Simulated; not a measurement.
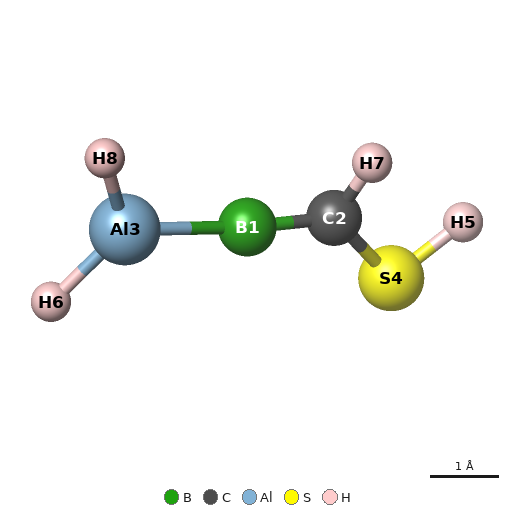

The computed structure is the end point of a PBE-D4/def2-SVP optimisation. No frequency run is at hand to confirm it as a minimum.

> Describe the coordination of atom 3.

Al3 has 3 neighbours (B1 at 2.06, H6 at 1.60, H8 at 1.60 Å); the arrangement is trigonal planar.

> What is the geometry at S4?

S4 has 2 neighbours (C2 at 1.75, H5 at 1.36 Å); the arrangement is bent.

> How are the neighbours of atom 2 arranged?

C2 has 3 neighbours (B1 at 1.42, S4 at 1.75, H7 at 1.11 Å); the arrangement is trigonal planar.

> What is the geometry at B1?

B1 has 2 neighbours (C2 at 1.42, Al3 at 2.06 Å); the arrangement is linear.

Timing: the calculation behind this (8 atoms in its input) took 48 s of wall time on 2 threads of Arm Neoverse V2. The host was shared, so the time is rough. The program was a development build.
